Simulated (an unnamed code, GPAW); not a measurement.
# Screening of a field by 1T-CaCl2 bilayer, AA, part 3 of 3

Wanted: the out-of-plane polarisability of 1T-CaCl2 bilayer, AA.

GPAW 26.7.0 and the unnamed code; unnamed-code plane waves; layer without images along its normal, relaxation of atoms and in-plane cell, with D3(BJ) dispersion (the session's first sound run).

So far. Step 8 (In a field): The dipole is now 0.0567 e Å, against -9.5e-4 in the run without a field.

## (9) Field on

Level of this step: GPAW, PAW setups; slab in vacuum (GPAW).

Input file run.py:

```python
import json
import numpy as np
from ase import Atoms
from gpaw import GPAW, PW
from gpaw.external import ConstantElectricField

slab = Atoms(
    ['Cl', 'Ca', 'Cl', 'Cl', 'Ca', 'Cl'],
    positions=[
        [2.03656, 1.17581, 7.00000],
        [0.00000, -0.00000, 8.41629],
        [0.00000, 2.35162, 9.82508],
        [2.03656, 1.17581, 12.76957],
        [-0.00000, -0.00000, 14.17836],
        [0.00000, 2.35162, 15.59466]],
    cell=[[4.07312, 0.0, 0.0], [-2.03656, 3.52742, 0.0], [0.0, 0.0, 22.5947]],
    pbc=[True, True, False])

slab.calc = GPAW(mode=PW(400), xc='PBE', kpts={'size': (9, 9, 1), 'gamma': True},
                 occupations={'name': 'fermi-dirac', 'width': 0.05}, nbands='140%',
                 convergence={'density': 1e-05}, maxiter=200,
                 poissonsolver={'dipolelayer': 'xy'},
                 external=ConstantElectricField(0.2, [0, 0, 1]),
                 symmetry={'tolerance': 1e-3}, txt='slab.txt')
result = {}
energy = slab.get_potential_energy()
fermi = slab.calc.get_fermi_level()
v = slab.calc.get_electrostatic_potential().mean((0, 1)) - fermi
n = slab.calc.get_pseudo_density().mean((0, 1))
L = slab.cell[2, 2]
z = np.arange(len(v)) * L / len(v)
low, high = slab.positions[:, 2].min(), slab.positions[:, 2].max()
below, above = np.interp([low - 4.8, high + 4.8], z, v)
slopes = [np.interp(x, z, np.gradient(v, z)) for x in (low - 4.8, high + 4.8)]
eps = np.array([[slab.calc.get_eigenvalues(k, s) for k in range(len(slab.calc.get_ibz_k_points()))]
                for s in range(slab.calc.get_number_of_spins())]) - fermi
top, bottom = eps[eps < 0].max(), eps[eps > 0].min()
dipole = slab.get_dipole_moment()[2]
print(f'energy {energy:.4f} eV, Fermi level {fermi:.4f} eV, dipole {dipole:.5f} e A')
print(f'potential 4.8 A off the faces, from the Fermi level: lower {below:.4f} eV, upper {above:.4f} eV')
print(f'slope of the potential there: lower {slopes[0]:.5f}, upper {slopes[1]:.5f} eV/A')
print(f'nearest levels on the mesh: {top:.4f} and {bottom:.4f} eV')
print('magnetic moment', round(slab.get_magnetic_moment(), 3))
result.update(energy=energy, fermi=fermi, dipole=dipole, below=below, above=above, slopes=slopes, edges=[top, bottom],
              z=z.tolist(), v=v.tolist(), n=n.tolist(), positions=slab.positions.tolist(),
              forces=slab.get_forces(apply_constraint=False).tolist(), moments=slab.get_magnetic_moments().tolist())
json.dump(result, open('result.json', 'w'))
```

The run is started by

```
$ OMP_NUM_THREADS=1 OPENBLAS_NUM_THREADS=1 python run.py
```

What it wrote:

```text
energy -25.4839 eV, Fermi level -1.3489 eV, dipole 0.11339 e A
potential 4.8 A off the faces, from the Fermi level: lower 6.3881 eV, upper 4.9600 eV
slope of the potential there: lower -0.00004, upper 0.00003 eV/A
nearest levels on the mesh: -2.2698 and 3.0159 eV
magnetic moment 0.0
```

The electrostatic potential energy of an electron (without an applied field's), less the Fermi level, planar mean oscillates, so the rows of the table below give means over windows of 2 Å about each position, cut where the curve ends. Its maxima inside the range that stand out by 2 % of the span (Å: eV): 0.4: 6.39, 7.6: -2.47, 9.1: -2.74, 11.3: 5.16, 13.4: -3.25, 15.0: -3.39. Its minima: 7.0: -9.71, 8.4: -9.20, 9.8: -10.2, 12.8: -10.5, 14.2: -9.91, 15.6: -10.8.

Table of electrostatic potential energy of an electron (without an applied field's), less the Fermi level, planar mean by z; means over each step:

```tsv
z (Å)	electrostatic potential energy of an electron (without an applied field's), less the Fermi level, planar mean (eV)
0	6.25
2	6.39
4	6.38
6	2.56
8	-6.00
10	-2.66
12	-0.0399
14	-6.05
16	-2.36
18	4.92
20	4.96
22	5.01
```

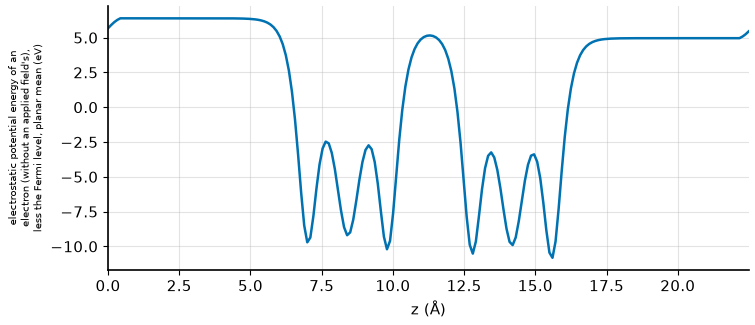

Electrostatic potential energy of an electron (without an applied field's), less the Fermi level, planar mean against z.

The dipole is now 0.113 e Å, against -9.5e-4 in the run without a field.

## (10) Field on

run.py, as its differences from that of step 9:

```diff
@@ -22,3 +22,3 @@
                  poissonsolver={'dipolelayer': 'xy'},
-                 external=ConstantElectricField(0.2, [0, 0, 1]),
+                 external=ConstantElectricField(0.3, [0, 0, 1]),
                  symmetry={'tolerance': 1e-3}, txt='slab.txt')
```

What it wrote:

```text
energy -25.4981 eV, Fermi level -1.3578 eV, dipole 0.17011 e A
potential 4.8 A off the faces, from the Fermi level: lower 6.7552 eV, upper 4.6127 eV
slope of the potential there: lower -0.00005, upper 0.00003 eV/A
nearest levels on the mesh: -2.1580 and 2.9160 eV
magnetic moment 0.0
```

The dipole is now 0.170 e Å, against -9.5e-4 in the run without a field.

## (11) The series

The members are put on one axis.

This step: induced dipole against applied field (GPAW 26.7.0).

Dipole along the normal against field:

```tsv
field (V/Å)	dipole along the normal (e·Å)
-0.200	-0.113
-0.100	-0.0567
-0.050	-0.0284
0.000	-9.5e-4
0.050	0.0283
0.100	0.0567
0.200	0.113
0.300	0.170
```

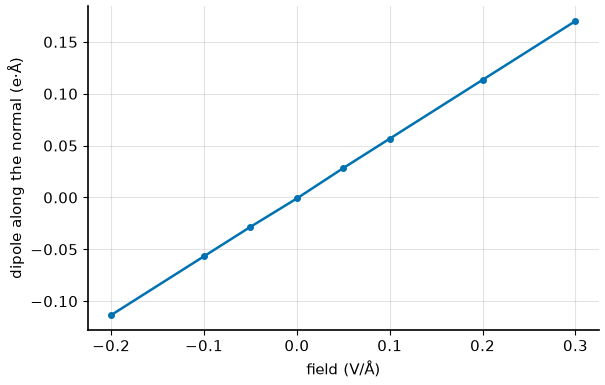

Dipole along the normal, plotted against field.

## (12) A changed run

One more run, with changed settings.

This step: GPAW, PAW setups; slab in vacuum (GPAW 26.7.0).

run.py, as its differences from that of step 10:

```diff
@@ -4,3 +4,2 @@
 from gpaw import GPAW, PW
-from gpaw.external import ConstantElectricField
 
@@ -16,3 +15,3 @@
     cell=[[4.07312, 0.0, 0.0], [-2.03656, 3.52742, 0.0], [0.0, 0.0, 22.5947]],
-    pbc=[True, True, False])
+    pbc=[True, True, True])
 
@@ -20,5 +19,4 @@
                  occupations={'name': 'fermi-dirac', 'width': 0.05}, nbands='140%',
-                 convergence={'density': 1e-05}, maxiter=200,
+                 convergence={'density': 1e-05}, maxiter=75,
                  poissonsolver={'dipolelayer': 'xy'},
-                 external=ConstantElectricField(0.3, [0, 0, 1]),
                  symmetry={'tolerance': 1e-3}, txt='slab.txt')
```

What it wrote:

```text
AssertionError
```

The input was rejected at the start.

The fault put into the input: a dipole layer in a cell that repeats along the normal (pbc_z = true).

## (13) Summary of results

| Quantity | Value |
| --- | --- |
| work function, upper and lower face (Fermi level placed in the gap by the smearing) | 5.414 and 5.401 eV |
| ionisation energy from the upper face (highest filled level on the mesh) | 8.05 eV |
| electron affinity from the upper face (lowest empty Kohn-Sham level on the mesh) | 2.51 eV |
| dipole along the normal | -9.5e-4 e Å |
| induced dipole per field | 0.567 e Å per V/Å |
| out-of-plane polarisability per area, α/(ε0 A) | 7.14 Å |

**Reading.** The field induces 0.567 e Å per V/Å, a polarisable thickness α/(ε0 A) of 7.14 Å beside 8.59 Å between the outermost nuclei. A perfect conductor would give the distance between its two image planes; a dielectric of thickness t gives t(1 - 1/ε). The levels nearest the Fermi level on the mesh lie 5.54 eV apart, so the slab is gapped there: the smearing puts the Fermi level inside the gap, and from either face the ionisation energy is the work function plus 2.6 eV. Both are Kohn-Sham levels on the mesh, and semilocal gaps are too small, so the affinity tends to come out too large and the ionisation energy too small. The induced dipole is linear in the field over this range. The starting lattice was a guess from atomic radii; the relaxation moved it by 8 %. The layers' spacing was relaxed with a D3(BJ) dispersion term, which the later single points do not need. The small printed dipole stands for a step of 12 meV from the lower to the upper face, and the probes find 13 meV; values this small are near the numerical noise of both. The layer's cell and atoms come from the relaxation; spin-orbit coupling and temperature are left out.

[Logs are printed without paths, hosts, clocks, repeated set-up lines and the standing remarks that a program may print on its own settings, such as how far it seeks lower states.]

[Hosts, paths, dates, database ids (printed as entryN), source tags and the programs' standing remarks are cut or masked in the printed files.]
